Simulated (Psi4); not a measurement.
# C2H2O2 (glyoxal): CAM-B3LYP/aug-cc-pVDZ

What is the energy change on altering one bond length of C2H2O2 (glyoxal) at CAM-B3LYP/aug-cc-pVDZ? 

Program for the calculation: Psi4 1.11.

2 further runs of the same task are left out: 2 set aside as unsound or not needed. Runs told in other sessions of the task aren't counted.

### 1 The system as given

C2H2O2: 6 atoms, total charge 0, spin state singlet. SMILES: `O=CC=O`. The coordinates come from a PBE0-D4/def2-TZVP relaxation. This is one conformer, not always the lowest.

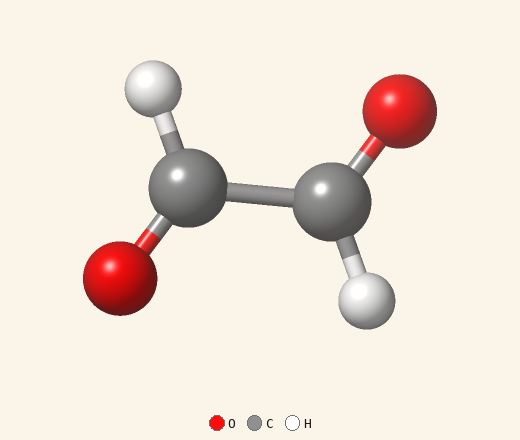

The structure, seen from a chosen angle (oxygen red, carbon grey, hydrogen white).

### 2 Energy and forces at CAM-B3LYP/aug-cc-pVDZ

File job.py:

```python
import psi4

psi4.set_memory('2200 MB')
psi4.set_num_threads(1)
psi4.core.set_output_file('psi4.out', False)

geom = psi4.geometry("""
O
C 1 1.19741
C 2 1.519031 1 121.49025
O 3 1.197409 2 121.48966 1 179.82469
H 2 1.108086 1 123.70441 3 179.9751
H 3 1.108081 4 123.70476 2 179.97413
symmetry c1
""")

options = {'basis': 'aug-cc-pVDZ', 'puream': True, 'e_convergence': 1e-09, 'd_convergence': 1e-08, 'scf_type': 'pk', 'dft_radial_points': 99, 'dft_spherical_points': 590}
psi4.set_options(options)

E, wfn = psi4.gradient('cam-b3lyp', return_wfn=True)
psi4.oeprop(wfn, 'MAYER_INDICES', 'QUADRUPOLE', 'DIPOLE')
print('gradient / Eh bohr^-1')
print(E.np.round(6))
print(f'energy = {wfn.energy():.10f} Eh')
```

The run is started by

```sh
$ python job.py
```

psi4.out:

```text
[...]
  Running in c1 symmetry.
[...]
  Nuclear repulsion =  102.357901277079762
[...]
  Multiplicity = 1
[...]
  Nalpha       = 15
  Nbeta        = 15
[...]
    Number of basis functions: 110
[...]
   @RKS iter   1:  -227.62292661671654   -6.29968e-01   5.36644e-03 DIIS/ADIIS
[...]
   @RKS iter  11:  -227.76366728839992   -1.93268e-12   1.83976e-09 DIIS
[...]
    Orbital Energies [Eh]
    ---------------------
    Doubly Occupied:
       1A    -19.272375     2A    -19.272369     3A    -10.387070
       4A    -10.386886     5A     -1.192567     6A     -1.178406
       7A     -0.799276     8A     -0.687538     9A     -0.586645
      10A     -0.577937    11A     -0.542216    12A     -0.534315
      13A     -0.476687    14A     -0.410217    15A     -0.343778
[...]
  @RKS Final Energy:  -227.76366728839992
   => Energetics <=
    Nuclear Repulsion Energy =            102.3579012770797618
    One-Electron Energy =                -512.5455890875934983
    Two-Electron Energy =                 203.4317479218460960
    DFT Exchange-Correlation Energy =     -21.0077273997322713
    Empirical Dispersion Energy =           0.0000000000000000
    VV10 Nonlocal Energy =                  0.0000000000000000
    Total Energy =                       -227.7636672883999154
[...]
  -Total Gradient:
     Atom            X                  Y                   Z
    ------   -----------------  -----------------  -----------------
       1        0.000011828574     0.000211893067     0.010681008871
       2       -0.000005815605    -0.000412598262    -0.009705724935
       3        0.000017921099     0.000408784660     0.009706561728
       4       -0.000015729807    -0.000210815951    -0.010683110154
       5       -0.000007791058    -0.002590831728    -0.000875297624
       6       -0.000000729904     0.002593567552     0.000876561101
[...]
 Multipole Moments:
 ------------------------------------------------------------------------------------
     Multipole            Electronic (a.u.)      Nuclear  (a.u.)        Total (a.u.)
 ------------------------------------------------------------------------------------
 L = 1.  Multiply by 2.5417464519 to convert [e a0] to [Debye]
 Dipole X            :          0.0012810           -0.0036539           -0.0023729
 Dipole Y            :         -0.0000089           -0.0000020           -0.0000109
 Dipole Z            :         -0.0000059            0.0000113            0.0000054
 Magnitude           :                                                    0.0023730
 L = 2.  Multiply by 1.3450342976 to convert [e a0^2] to [Debye ang]
 Quadrupole XX       :        -15.9523855            0.0002436          -15.9521419
 Quadrupole XY       :          0.0438239           -0.0406438            0.0031801
[...]
```

Standard output:

```text
gradient / Eh bohr^-1
[[ 1.2000e-05  2.1200e-04  1.0681e-02]
 [-6.0000e-06 -4.1300e-04 -9.7060e-03]
 [ 1.8000e-05  4.0900e-04  9.7070e-03]
 [-1.6000e-05 -2.1100e-04 -1.0683e-02]
 [-8.0000e-06 -2.5910e-03 -8.7500e-04]
 [-1.0000e-06  2.5940e-03  8.7700e-04]]
energy = -227.7636672884 Eh
```

Run time: 44 s. Hardware: 1 thread of Intel Xeon Platinum 8488C (Sapphire Rapids), shared host; peak memory 1 GiB.

### 3 The distorted shape: a single-point energy at CAM-B3LYP/aug-cc-pVDZ

File c2h2o2.xyz:

```xyz
6
C2H2O2
O      0.972757    -1.596726    -1.467238
C      0.356987    -0.972056    -0.652128
C     -0.689613    -1.632326     0.228852
O     -1.303183    -1.008276     1.046092
H      0.661710     1.415330    -0.264310
H     -0.829713    -2.717036     0.051032
```

File calc.py:

```python
import psi4

psi4.set_memory('2200 MB')
psi4.set_num_threads(1)
psi4.set_output_file('output.dat', False)

with open('c2h2o2.xyz') as f:
    atoms = ''.join(f.readlines()[2:])
m = psi4.geometry('0 1\n' + atoms + 'symmetry c1\nno_reorient\nno_com')

psi4.set_options({
    'basis': 'aug-cc-pVDZ',
    'puream': True,
    'e_convergence': 1e-09,
    'd_convergence': 1e-08,
    'scf_type': 'pk',
    'dft_radial_points': 99,
    'dft_spherical_points': 590,
})

e, wfn = psi4.energy("CAM-B3LYP", return_wfn=True)
psi4.oeprop(wfn, "WIBERG_LOWDIN_INDICES", "QUADRUPOLE", "MAYER_INDICES")
print(f'CAM-B3LYP energy: {e:.10f} Eh')
```

The run is started by

```sh
$ python calc.py
```

output.dat:

```text
[...]
  Running in c1 symmetry.
[...]
  Nuclear repulsion =   99.108714759785570
[...]
  Multiplicity = 1
[...]
  Nalpha       = 15
  Nbeta        = 15
[...]
    Number of basis functions: 110
[...]
   @RKS iter   1:  -227.35999099262293   -6.30728e-01   5.94188e-03 ADIIS/DIIS
[...]
   @RKS iter  14:  -227.60051830977571   -2.79101e-11   5.64249e-09 DIIS
[...]
    Orbital Energies [Eh]
    ---------------------
    Doubly Occupied:
       1A    -19.326050     2A    -19.297035     3A    -10.437506
       4A    -10.423090     5A     -1.225842     6A     -1.204641
       7A     -0.819152     8A     -0.672046     9A     -0.612934
      10A     -0.585210    11A     -0.559877    12A     -0.515878
      13A     -0.503729    14A     -0.407302    15A     -0.305409
[...]
  @RKS Final Energy:  -227.60051830977571
   => Energetics <=
    Nuclear Repulsion Energy =             99.1087147597855704
    One-Electron Energy =                -505.3391809737067319
    Two-Electron Energy =                 199.4628164332874007
    DFT Exchange-Correlation Energy =     -20.8328685291419688
    Empirical Dispersion Energy =           0.0000000000000000
    VV10 Nonlocal Energy =                  0.0000000000000000
    Total Energy =                       -227.6005183097757083
[...]
 Multipole Moments:
 ------------------------------------------------------------------------------------
     Multipole            Electronic (a.u.)      Nuclear  (a.u.)        Total (a.u.)
 ------------------------------------------------------------------------------------
 L = 1.  Multiply by 2.5417464519 to convert [e a0] to [Debye]
 Dipole X            :          8.8828751           -9.0842291           -0.2013540
 Dipole Y            :         70.4295427          -71.3712028           -0.9416601
 Dipole Z            :         11.4964378          -11.5690961           -0.0726583
 Magnitude           :                                                    0.9656844
 L = 2.  Multiply by 1.3450342976 to convert [e a0^2] to [Debye ang]
 Quadrupole XX       :       -111.6901631           92.4929200          -19.1972431
 Quadrupole XY       :        -19.8572057           21.2435624            1.3863567
[...]
```

Standard output:

```text
CAM-B3LYP energy: -227.6005183098 Eh
```

Wall time 30 s (1 thread of Intel Xeon Platinum 8488C (Sapphire Rapids), shared host); peak memory 0.98 GiB.

### 4 What came out

At CAM-B3LYP/aug-cc-pVDZ:

```
                                                         quantity          value
                                        first shape: total energy  -227.76367 Eh
                                       first shape: dipole moment         0.01 D
                                         first shape: HOMO energy       -9.35 eV
                                         first shape: LUMO energy       -1.96 eV
                                       first shape: HOMO–LUMO gap        7.40 eV
                            first shape: largest force on an atom     0.549 eV/Å
                                    distorted shape: total energy  -227.60052 Eh
                                   distorted shape: dipole moment         2.45 D
                                     distorted shape: HOMO energy       -8.31 eV
                                     distorted shape: LUMO energy       -2.65 eV
                                   distorted shape: HOMO–LUMO gap        5.66 eV
energy change with the C2–H5 bond stretched from 1.108 to 2.438 Å       4.440 eV
```

With the C2–H5 bond stretched from 1.108 to 2.438 Å the energy rises by 4.44 eV (102 kcal/mol). The first shape isn't relaxed at this level, so the change isn't measured from a minimum. A restricted reference can't describe the breaking bond well at this length. The largest force (first shape) is 0.55 eV/Å: the shape isn't a stationary point for this species at this level. With no_com the log's rotational constants are taken about the origin, not the centre of mass, so they aren't the molecule's.
